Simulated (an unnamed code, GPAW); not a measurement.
# Mg/Ti(0001): simulated STM images, part 2 of 3

What would a tunnelling microscope show on Mg/Ti(0001)?

GPAW 26.7.0 and the unnamed code; unnamed-code plane waves; slab in vacuum with a dipole correction, relaxation; PAW set soft_1 (the session's first sound run).

So far: The starting structure; Relaxation.

### Step 2. Relaxation (continued)

The electrostatic potential energy of an electron (with the applied field's), less the Fermi level, planar mean oscillates, so the rows of the table below give means over windows of 2 Å about each position, cut where the curve ends. Its maxima inside the range that stand out by 2 % of the span (Å: eV): 2.5: 4.41, 10.1: -0.179, 12.6: -0.198, 14.8: -1.21, 17.5: 1.55. Its minima: 9.0: -14.1, 11.3: -13.8, 13.8: -13.8, 15.9: -13.8, 18.3: -1.38.

Table of electrostatic potential energy of an electron (with the applied field's), less the Fermi level, planar mean by z; means over each step:

```csv
z (Å),"electrostatic potential energy of an electron (with the applied field's), less the Fermi level, planar mean (eV)"
0,4.17
2,4.41
4,4.41
6,4.26
8,-3.32
10,-6.25
12,-6.92
14,-8.31
16,-8.52
18,0.251
20,2.70
22,3.04
24,3.04
26,3.04
```

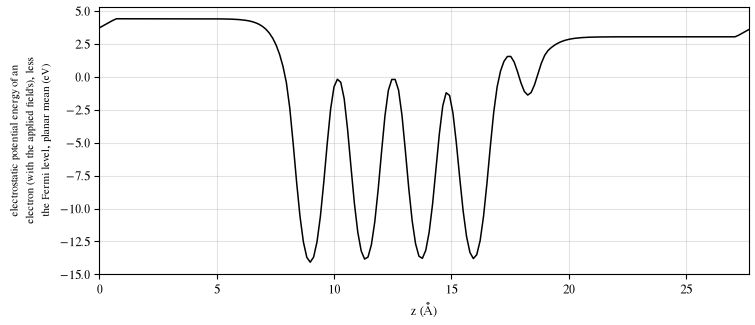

Electrostatic potential energy of an electron (with the applied field's), less the Fermi level, planar mean against z.

The valence density, planar mean oscillates, so the rows of the table below give means over windows of 2.32 Å about each position, cut where the curve ends. Its maxima inside the range that stand out by 2 % of the span (Å: e/Å³): 9.0: 1.53, 11.3: 1.52, 13.8: 1.52, 15.9: 1.50, 18.3: 0.454. Its minima: 10.1: 0.191, 12.5: 0.183, 14.8: 0.218, 17.5: 0.0718.

The valence density, planar mean by z; means over each step:

```
z (Å)  valence density, planar mean (e/Å³)
 3.48                               1.7e-5
 5.80                              0.00309
 8.12                                0.506
10.44                                0.676
12.76                                0.649
15.08                                0.742
17.40                                0.289
19.72                               0.0228
22.04                               1.6e-4
24.36                                    0
```

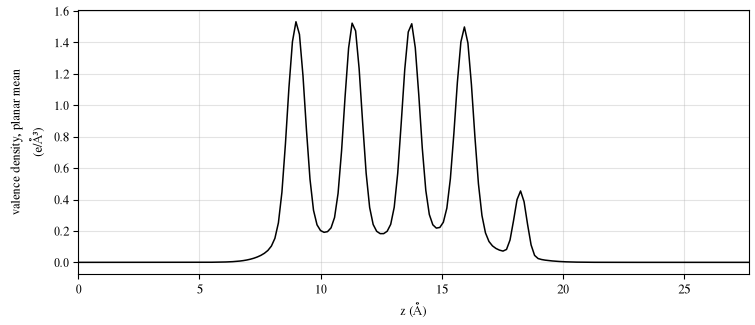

Valence density, planar mean against z.

The relaxation lowered the energy of the cell by 0.476 eV.

### Step 3. Plane waves, PBE

The work function is the vacuum plateau of the electrostatic potential less the Fermi level; a dipole layer lets the two faces have plateaus of their own.

This step: GPAW, PAW setups; slab in vacuum (GPAW 26.7.0).

run.py

```python
import json
import numpy as np
from ase import Atoms
from ase.dft.stm import STM
from gpaw import GPAW, PW

slab = Atoms(
    ['Ti', 'Ti', 'Ti', 'Ti', 'Ti', 'Ti', 'Ti', 'Ti', 'Ti', 'Ti', 'Ti', 'Ti', 'Ti', 'Ti', 'Ti', 'Ti', 'Mg'],
    positions=[
        [2.95000, 1.70318, 9.00000],
        [-0.00000, 0.00000, 11.34230],
        [2.91589, 1.72296, 13.74908],
        [0.01321, -0.01080, 15.88943],
        [4.42500, 4.25796, 9.00000],
        [1.47500, 2.55477, 11.34230],
        [4.42500, 4.25629, 13.66866],
        [1.47500, 2.55216, 16.09228],
        [5.90000, 1.70318, 9.00000],
        [2.95000, 0.00000, 11.34230],
        [5.93411, 1.72296, 13.74908],
        [2.93679, -0.01080, 15.88943],
        [7.37500, 4.25796, 9.00000],
        [4.42500, 2.55477, 11.34230],
        [7.37500, 4.21489, 13.74597],
        [4.42500, 2.57021, 15.89380],
        [1.47500, -0.84312, 18.25400]],
    cell=[[5.9, 0.0, 0.0], [2.95, 5.10955, 0.0], [0.0, 0.0, 27.8221]],
    pbc=[True, True, False])

slab.calc = GPAW(mode=PW(400), xc='PBE', kpts={'size': (6, 6, 1), 'gamma': True},
                 occupations={'name': 'fermi-dirac', 'width': 0.1}, nbands='200%',
                 convergence={'density': 1e-05}, maxiter=200,
                 poissonsolver={'dipolelayer': 'xy'},
                 symmetry={'tolerance': 1e-3}, txt='slab.txt')
result = {}
energy = slab.get_potential_energy()
fermi = slab.calc.get_fermi_level()
v = slab.calc.get_electrostatic_potential().mean((0, 1)) - fermi
n = slab.calc.get_pseudo_density().mean((0, 1))
L = slab.cell[2, 2]
z = np.arange(len(v)) * L / len(v)
low, high = slab.positions[:, 2].min(), slab.positions[:, 2].max()
below, above = np.interp([low - 6.8, high + 6.8], z, v)
slopes = [np.interp(x, z, np.gradient(v, z)) for x in (low - 6.8, high + 6.8)]
eps = np.array([[slab.calc.get_eigenvalues(k, s) for k in range(len(slab.calc.get_ibz_k_points()))]
                for s in range(slab.calc.get_number_of_spins())]) - fermi
top, bottom = eps[eps < 0].max(), eps[eps > 0].min()
dipole = slab.get_dipole_moment()[2]
print(f'energy {energy:.4f} eV, Fermi level {fermi:.4f} eV, dipole {dipole:.5f} e A')
print(f'potential 6.8 A off the faces, from the Fermi level: lower {below:.4f} eV, upper {above:.4f} eV')
print(f'slope of the potential there: lower {slopes[0]:.5f}, upper {slopes[1]:.5f} eV/A')
print(f'nearest levels on the mesh: {top:.4f} and {bottom:.4f} eV')
print('magnetic moment', round(slab.get_magnetic_moment(), 3))
result.update(energy=energy, fermi=fermi, dipole=dipole, below=below, above=above, slopes=slopes, edges=[top, bottom],
              z=z.tolist(), v=v.tolist(), n=n.tolist(), positions=slab.positions.tolist(),
              forces=slab.get_forces(apply_constraint=False).tolist(), moments=slab.get_magnetic_moments().tolist())

# Images need the states of the whole zone, up to time reversal
slab.calc = slab.calc.fixed_density(symmetry={'point_group': False}, txt='states.txt', nbands='290%',
                                    convergence={'bands': 'CBM+1.8'})
stm = STM(slab)
result['stm'] = []
for bias in [-2.0, -1.0, 1.5]:
    height = high + 4.0
    current = stm.get_averaged_current(bias, height)
    x, y, h = stm.scan(bias, current)
    i, f = divmod(height / L * stm.ldos.shape[2], 1)
    I = abs((1 - f) * stm.ldos[:, :, int(i)] + f * stm.ldos[:, :, int(i) + 1])
    print(f'bias {bias} V: mean current at 4.0 A {current:.4e}, corrugation {np.ptp(h):.4f} A')
    result['stm'].append(dict(bias=bias, current=current, h=(h - high).tolist(), I=I.tolist()))
json.dump(result, open('result.json', 'w'))
```

The run is started by

```sh
$ OMP_NUM_THREADS=1 OPENBLAS_NUM_THREADS=1 python run.py
```

Numbers of over 12 decimals in the logs are rounded to 6 here.

Output:

```text
energy -100.0383 eV, Fermi level 0.6418 eV, dipole 0.22890 e A
potential 6.8 A off the faces, from the Fermi level: lower 4.4159 eV, upper 3.0424 eV
slope of the potential there: lower 0.00013, upper 0.00056 eV/A
nearest levels on the mesh: -0.0002 and 0.0001 eV
magnetic moment 0.0
bias -2.0 V: mean current at 4.0 A 1.9543e-05, corrugation 0.6497 A
bias -1.0 V: mean current at 4.0 A 1.2692e-05, corrugation 0.5970 A
bias 1.5 V: mean current at 4.0 A 2.8326e-04, corrugation 1.0519 A
```

This step gave:

```
dipole along the normal                    : 0.2289 e·Å
levels nearest the Fermi level on the mesh : -2.28e-4, 6.56e-5 eV from the Fermi level
upper work function                        : 3.042 eV
lower work function                        : 4.416 eV
corrugation -2                             : 0.6497 Å
corrugation -1                             : 0.5970 Å
corrugation 1.5                            : 1.052 Å
```

The electrostatic potential energy of an electron (without an applied field's), less the Fermi level, planar mean oscillates, so the rows of the table below give means over windows of 2.37 Å about each position, cut where the curve ends. Its maxima inside the range that stand out by 2 % of the span (Å: eV): 1.5: 4.42, 10.2: -0.196, 12.6: -0.149, 14.8: -1.15, 17.5: 1.59. Its minima: 9.0: -19.6, 11.3: -19.5, 13.7: -19.3, 16.0: -19.0, 18.2: -0.338.

Electrostatic potential energy of an electron (without an applied field's), less the Fermi level, planar mean against z; means over each step:

```
z (Å)  electrostatic potential energy of an electron (without an applied field's), less the Fermi level, planar mean (eV)
 1.19                                                                                                                4.36
 3.56                                                                                                                4.41
 5.93                                                                                                                4.26
 8.29                                                                                                               -6.63
10.67                                                                                                               -8.25
13.04                                                                                                               -8.11
15.41                                                                                                               -8.82
17.77                                                                                                               0.122
20.14                                                                                                                2.72
22.52                                                                                                                3.04
24.89                                                                                                                3.04
27.25                                                                                                                3.08
```

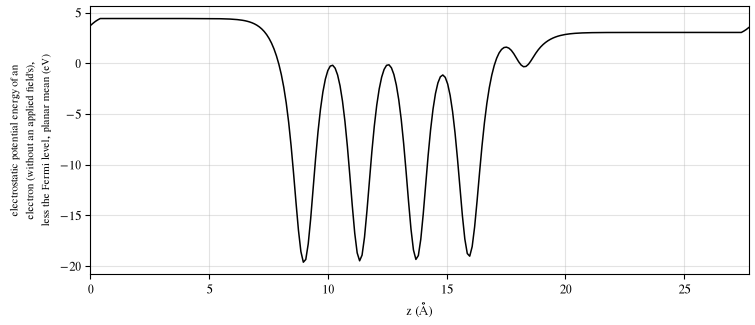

Electrostatic potential energy of an electron (without an applied field's), less the Fermi level, planar mean, plotted against z.

The pseudo valence density, planar mean oscillates, so the rows of the table below give means over windows of 2.37 Å about each position, cut where the curve ends. Its maxima inside the range that stand out by 2 % of the span (Å: e/Å³): 9.1: 1.59, 11.3: 1.62, 13.8: 1.57, 15.9: 1.54, 18.3: 0.436. Its minima: 10.1: 0.193, 12.6: 0.182, 14.8: 0.217, 17.5: 0.0745.

The pseudo valence density, planar mean by z; means over each step:

```csv
z (Å),"pseudo valence density, planar mean (e/Å³)"
3.56,2.2e-5
5.93,0.00426
8.29,0.574
10.67,0.676
13.04,0.672
15.41,0.700
17.77,0.195
20.14,0.00618
22.52,6.4e-5
```

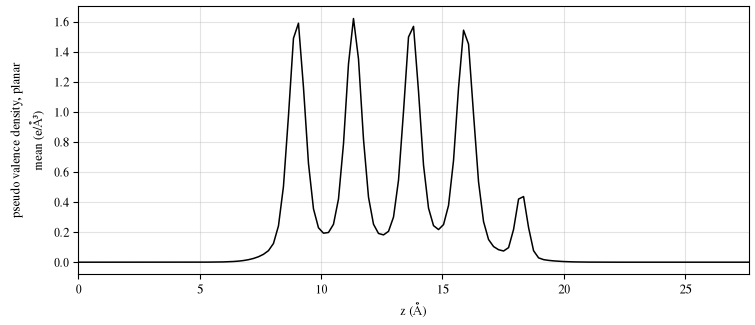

Pseudo valence density, planar mean, plotted against z.

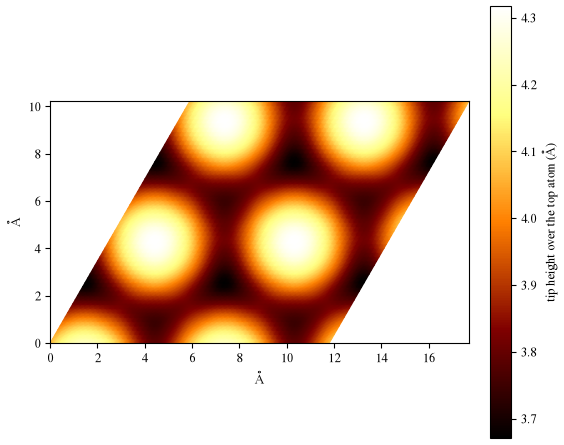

Tip height over the top atom over a1 and a2. Sample bias -2 V, constant current at the mean current 4.0 Å over the top atom. The cell is repeated, with its origin at the lower left corner.

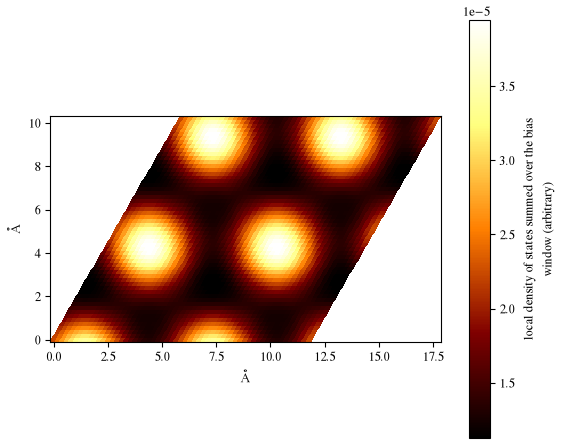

Local density of states summed over the bias window over a1 and a2. Sample bias -2 V, constant height 4.0 Å over the top atom. The cell is repeated, with its origin at the lower left corner.

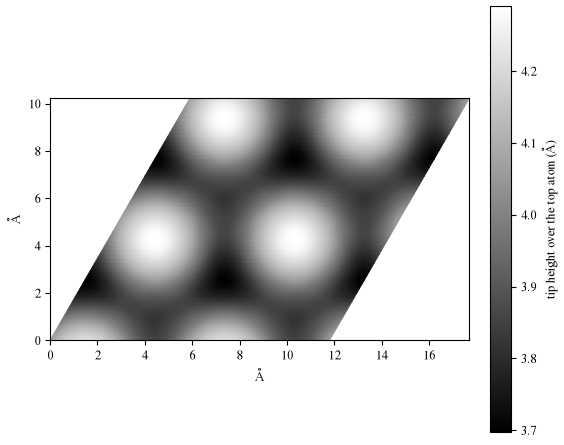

Tip height over the top atom over a1 and a2. Sample bias -1 V, constant current at the mean current 4.0 Å over the top atom. The cell is repeated, with its origin at the lower left corner.

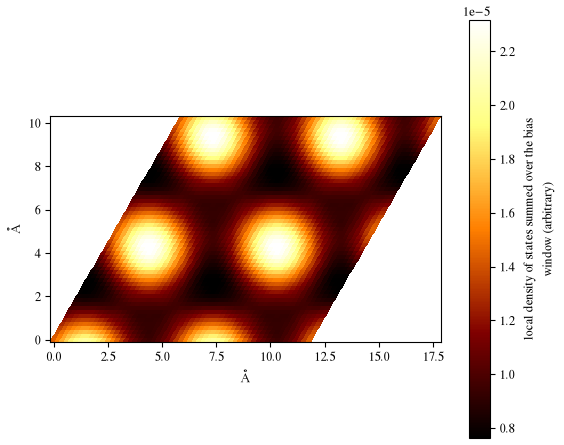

Local density of states summed over the bias window over a1 and a2. Sample bias -1 V, constant height 4.0 Å over the top atom. The cell is repeated, with its origin at the lower left corner.

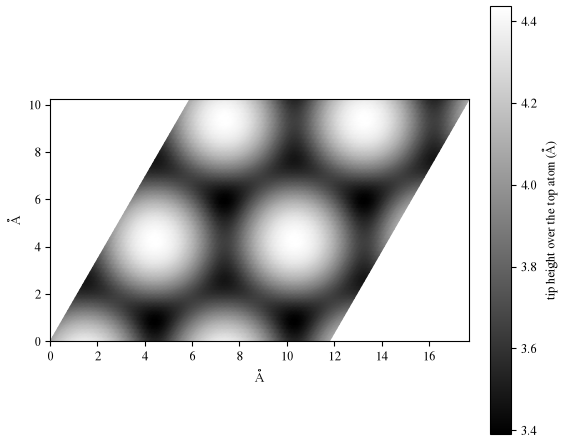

Tip height over the top atom over a1 and a2. Sample bias 1.5 V, constant current at the mean current 4.0 Å over the top atom. The cell is repeated, with its origin at the lower left corner.

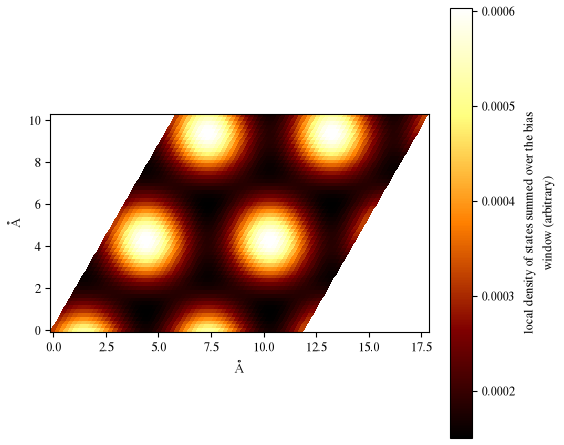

Local density of states summed over the bias window over a1 and a2. Sample bias 1.5 V, constant height 4.0 Å over the top atom. The cell is repeated, with its origin at the lower left corner.

Force by atom:

```csv
atom,x (eV/Å),y (eV/Å),z (eV/Å),size
Ti1,0.014,-0.009,0.567,0.568
Ti2,-0.053,0.031,-0.624,0.627
Ti3,-0.001,-0.004,-0.013,0.013
Ti4,0.000,0.002,0.023,0.023
Ti5,0.000,0.001,0.538,0.538
Ti6,0.000,-0.003,-0.435,0.435
Ti7,0.000,0.002,0.001,0.002
Ti8,0.000,0.001,0.018,0.018
Ti9,-0.014,-0.009,0.567,0.568
Ti10,0.053,0.031,-0.624,0.627
Ti11,0.001,-0.004,-0.013,0.013
Ti12,0.000,0.002,0.023,0.023
Ti13,0.000,0.017,0.566,0.567
Ti14,0.000,-0.061,-0.620,0.623
Ti15,0.000,0.005,-0.006,0.007
Ti16,0.000,-0.001,0.020,0.020
Mg17,0.000,0.001,0.007,0.007
```

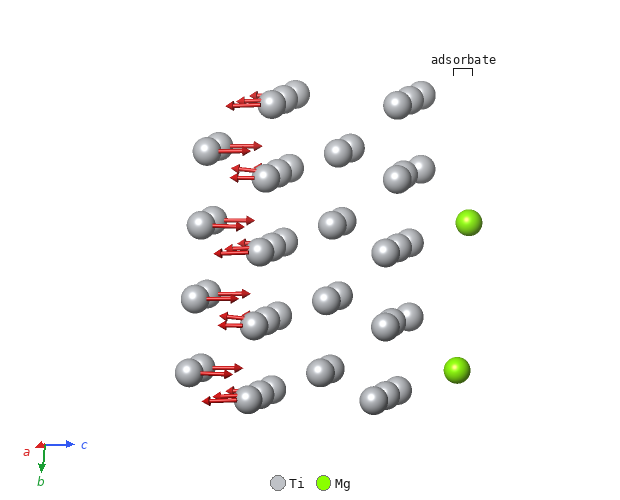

Force as arrows, the longest 0.627 eV/Å. 1×2×1 cells are drawn. Some periodic images of atoms are drawn too.

The potential is flat to 5.6e-4 eV/Å where it is read, so the vacuum is wide enough. The geometry is the other program's minimum; here the largest force on a free atom is 0.023 eV/Å.

(Continued in part 3 of 3.)

[Logs are printed without paths, hosts, clocks, repeated set-up lines and the standing remarks that a program may print on its own settings, such as how far it seeks lower states.]

[Hosts, paths, dates, database ids (printed as entryN), source tags and the programs' standing remarks are cut or masked in the printed files.]
